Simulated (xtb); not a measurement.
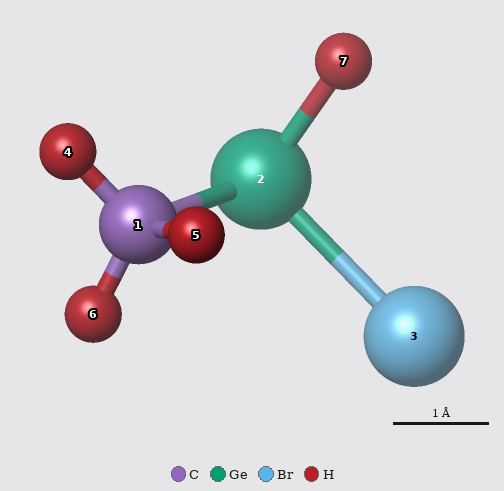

Fig. 1: The starting structure (ball-and-stick view, seen at a tilt; atoms are numbered from 1 in the order of the input). Sticks mark near contacts. Bond lengths as drawn: Br–Ge 2.32 Å, C–Ge 2.05 Å, C–H 1.08 to 1.10 Å and Ge–H 1.62 Å.

Run report: CH4BrGe, geometry relaxation (part 1 of 2)

The run: geometry relaxation of CH4BrGe, multiplicity 2, SMILES [CH3][GeH][Br]. Method and program: GFN-FF, ALPB solvent ethylacetate (xtb 6.7.1).

### The input (input.xyz)
```
7

C     -0.673395     0.506324    -0.379635
Ge     1.049234    -0.602152    -0.330578
Br     0.540607    -2.259496     1.205775
H     -0.534427     1.395073    -0.968898
H     -0.917438     0.752287     0.659274
H     -1.479346    -0.079912    -0.785141
H      2.075953     0.257464     0.574167
```

Machine: 1 thread of Intel Xeon @ 2.50GHz (Skylake/Cascade Lake), 128 GiB of memory available, shared host.

Launch command:
```bash
xtb input.xyz --gfnff --alpb ethylacetate --uhf 1 --opt > out.txt 2> xtb.err
```

### Log
```
* xtb version 6.7.1
   ID    Z sym.   atoms
    1    6 C      1
    2   32 Ge     2
    3   35 Br     3
    4    1 H      4-7

           -------------------------------------------------
          |                Calculation Setup                |
           -------------------------------------------------

          program call               : xtb input.xyz --gfnff --alpb ethylacetate --uhf 1 --opt
          coordinate file            : input.xyz
          omp threads                :                     1

          ==================== Thresholds ====================
          CN  :   150.00000
          rep :   500.00000
          disp:  2500.00000
          HB1 :   250.00000
          HB2 :   450.00000

          Pauling EN used:
          Z : 1  EN :  2.20
          Z : 6  EN :  2.55
          Z :32  EN :  2.01
          Z :35  EN :  2.96
          electric field strengths (au): 0.000

           -------------------------------------------------
          |           Force Field Initialization            |
           -------------------------------------------------

          distances ...
          ----------------------------------------
          generating topology and atomic info file ...
          pair mat ...
          computing topology distances matrix with Floyd-Warshall algo ...
          making topology EEQ charges ...
          #fragments for EEQ constrain: 1
          ----------------------------------------
          generating topology and atomic info file ...
          pair mat ...
          computing topology distances matrix with Floyd-Warshall algo ...
          making topology EEQ charges ...
          #fragments for EEQ constrain: 1
          rings ...
          # BATM   12
          # H in HB   1

  atom   neighbors  erfCN metchar sp-hybrid imet pi  qest     coordinates
    1  C       4    3.47   0.00         3    0    0  -0.085   -1.272532    0.956814   -0.717406
    2  Ge      3    2.70   0.06         3    0    0   0.167    1.982765   -1.137902   -0.624702
    3  Br      1    0.97   0.00         0    0    0  -0.162    1.021599   -4.269829    2.278585
    4  H       1    0.98   0.00         0    0    0   0.031   -1.009921    2.636306   -1.830952
    5  H       1    0.97   0.00         0    0    0   0.031   -1.733707    1.421616    1.245847
    6  H       1    0.97   0.00         0    0    0   0.031   -2.795559   -0.151012   -1.483701
    7  H       1    0.91   0.03         0    0    0  -0.014    3.922983    0.486536    1.085018

          #atoms :   7
          #bonds :   6
          #angl  :   9
          #tors  :   6
          #nmol  :   1
          #optfrag :   1
           -------------------------------------------------
          |                   G F N - F F                   |
          |          A general generic force-field          |
          |                  Version 1.0.3                  |
           -------------------------------------------------
      * Solvation model:               ALPB
        Solvent                        ethylacetate
        Parameter file                 internal GFN-FF/ALPB
        Dielectric constant                6.0200E+00
        Reference state                gsolv [1 M gas/solution]
        Free energy shift                  4.7394E-03 Eh       2.9740E+00 kcal/mol
        Temperature                        2.9815E+02 K
        Density                            8.8300E-01 kg/L
        Solvent mass                       7.2106E+01 g/mol
        Interaction kernel             P16
        Born radius scaling (c1)           1.8472E+00
        Born radii integrator          GBOBC
        Born offset                        0.0000E+00 a0       0.0000E+00 AA
        H-bond correction              true
        Ion screening                  false
        Surface tension                    1.0000E-05 Eh       1.5569E+01 dyn/cm
        Grid points                               230 per atom
          Number of HB bonds (bound hydrogen)     0
          Number of HB bonds (unbound hydrogen)   0
          Number of XB bonds                      0

 E+G (total)                   0 d,  0 h,  0 min,  0.000 sec
 distance/D3 list               ...        0 min,  0.000 sec ( 22.104%)
 non bonded repulsion           ...        0 min,  0.000 sec (  4.672%)
 dCN                            ...        0 min,  0.000 sec (  1.197%)
 EEQ energy and q               ...        0 min,  0.000 sec (  5.075%)
 D3                             ...        0 min,  0.000 sec (  4.438%)
 EEQ gradient                   ...        0 min,  0.000 sec (  8.244%)
 bonds                          ...        0 min,  0.000 sec (  3.236%)
 bend and torsion               ...        0 min,  0.000 sec (  7.732%)
 bonded ATM                     ...        0 min,  0.000 sec (  2.178%)
 HB/XB (incl list setup)        ...        0 min,  0.000 sec (  3.711%)
 GBSA                           ...        0 min,  0.000 sec ( 41.136%)

         :::::::::::::::::::::::::::::::::::::::::::::::::::::
         ::                     SUMMARY                     ::
         :::::::::::::::::::::::::::::::::::::::::::::::::::::
         :: total energy              -0.690972168909 Eh    ::
         :: total w/o Gsolv           -0.683411827436 Eh    ::
         :: total w/o Gsasa/hb        -0.683886914034 Eh    ::
         :: gradient norm              0.043227420749 Eh/a0 ::
         ::.................................................::
         :: bond energy               -0.708406123599 Eh    ::
         :: angle energy               0.007659618419 Eh    ::
         :: torsion energy             0.000068463179 Eh    ::
         :: repulsion energy           0.032244923487 Eh    ::
         :: electrostat energy        -0.011890355846 Eh    ::
         :: dispersion energy         -0.002996245739 Eh    ::
         :: HB energy                  0.000000000000 Eh    ::
         :: XB energy                  0.000000000000 Eh    ::
         :: bonded atm energy         -0.000092107337 Eh    ::
         :: external energy            0.000000000000 Eh    ::
         :: -> Gsolv                  -0.007560341473 Eh    ::
         ::    -> Gborn               -0.000475086599 Eh    ::
         ::    -> Gsasa               -0.011763033439 Eh    ::
         ::    -> Ghb                 -0.000061620698 Eh    ::
         ::    -> Gshift               0.004739399263 Eh    ::
         :: add. restraining           0.000000000000 Eh    ::
         :: total charge              -0.000000000000 e     ::
         :::::::::::::::::::::::::::::::::::::::::::::::::::::

      -----------------------------------------------------------
     |                   =====================                   |
     |                        A N C O P T                        |
     |                   =====================                   |
     |               Approximate Normal Coordinate               |
     |                Rational Function Optimizer                |
      -----------------------------------------------------------
      -----------------------------------------------------------
     |                   =====================                   |
     |                        A N C O P T                        |
     |                   =====================                   |
     |               Approximate Normal Coordinate               |
     |                Rational Function Optimizer                |
      -----------------------------------------------------------

          ...................................................
          :                      SETUP                      :
          :.................................................:
          :   optimization level            normal          :
          :   max. optcycles                   200          :
          :   ANC micro-cycles                  20          :
          :   degrees of freedom                15          :
          :.................................................:
          :   RF solver                   davidson          :
          :   write xtbopt.log                true          :
          :   linear?                        false          :
          :   energy convergence         0.5000000E-05 Eh   :
          :   grad. convergence          0.1000000E-02 Eh/α :
          :   maxmium RF displ.          1.0000000          :
          :   Hlow (freq-cutoff)         0.1000000E-01      :
          :   Hmax (freq-cutoff)         5.0000000          :
          :   S6 in model hess.         20.0000000          :
          ...................................................

generating ANC from exact Hessian ...
Using GFN-FF Lindh-Hessian
 Shifting diagonal of input Hessian by    9.9282990264595982E-003
 Lowest  eigenvalues of input Hessian
    0.000000    0.000000    0.000000    0.000000    0.000000    0.000000
    0.010000    0.011383    0.012692    0.016234    0.054899    0.059036
    0.119120    0.165219    0.277376    0.288658    0.303736    0.375158
 Highest eigenvalues
    0.288658    0.303736    0.375158    0.915781    1.338993    1.380763

........................................................................
.............................. CYCLE    1 ..............................
........................................................................
     iter. time                 ...        0 min,  0.000 sec
 * total energy  :    -0.6909722 Eh     change        0.0000000E+00 Eh
   gradient norm :     0.0432273 Eh/α   predicted     0.0000000E+00 (   0.00%)
   displ. norm   :     0.4931252 α      lambda       -0.9775775E-02
   maximum displ.:     0.3740523 α      in ANC's #4, #3, #2, ...

........................................................................
.............................. CYCLE    2 ..............................
........................................................................
     iter. time                 ...        0 min,  0.000 sec
 * total energy  :    -0.6983717 Eh     change       -0.7399550E-02 Eh
   gradient norm :     0.0256020 Eh/α   predicted    -0.6076482E-02 ( -17.88%)
   displ. norm   :     0.3854516 α      lambda       -0.5415778E-02
   maximum displ.:     0.2802977 α      in ANC's #4, #3, #11, ...

........................................................................
.............................. CYCLE    3 ..............................
........................................................................
     iter. time                 ...        0 min,  0.000 sec
 * total energy  :    -0.7010739 Eh     change       -0.2702186E-02 Eh
   gradient norm :     0.0086283 Eh/α   predicted    -0.3110203E-02 (  15.10%)
   displ. norm   :     0.1760287 α      lambda       -0.6752375E-03
   maximum displ.:     0.1254677 α      in ANC's #4, #3, #2, ...

........................................................................
.............................. CYCLE    4 ..............................
........................................................................
     iter. time                 ...        0 min,  0.000 sec
 * total energy  :    -0.7010694 Eh     change        0.4512422E-05 Eh
   gradient norm :     0.0097799 Eh/α   predicted    -0.3480793E-03 (*******%)
   displ. norm   :     0.0815753 α      lambda       -0.4281789E-03
   maximum displ.:     0.0569340 α      in ANC's #4, #3, #2, ...

........................................................................
.............................. CYCLE    5 ..............................
........................................................................
     iter. time                 ...        0 min,  0.000 sec
 * total energy  :    -0.7012867 Eh     change       -0.2172625E-03 Eh
   gradient norm :     0.0019484 Eh/α   predicted    -0.2155128E-03 (  -0.81%)
   displ. norm   :     0.0690248 α      lambda       -0.2816494E-04
   maximum displ.:     0.0665493 α      in ANC's #1, #2, #5, ...

........................................................................
.............................. CYCLE    6 ..............................
........................................................................
     iter. time                 ...        0 min,  0.000 sec
 * total energy  :    -0.7013094 Eh     change       -0.2273575E-04 Eh
   gradient norm :     0.0018539 Eh/α   predicted    -0.1411369E-04 ( -37.92%)
   displ. norm   :     0.0670897 α      lambda       -0.2421459E-04
   maximum displ.:     0.0597454 α      in ANC's #1, #4, #7, ...
```

The xtb run behind this (7 atoms in its input) took 0.04 s on one thread of Intel Xeon Platinum 8259CL (Skylake/Cascade Lake). The machine was shared with other jobs.
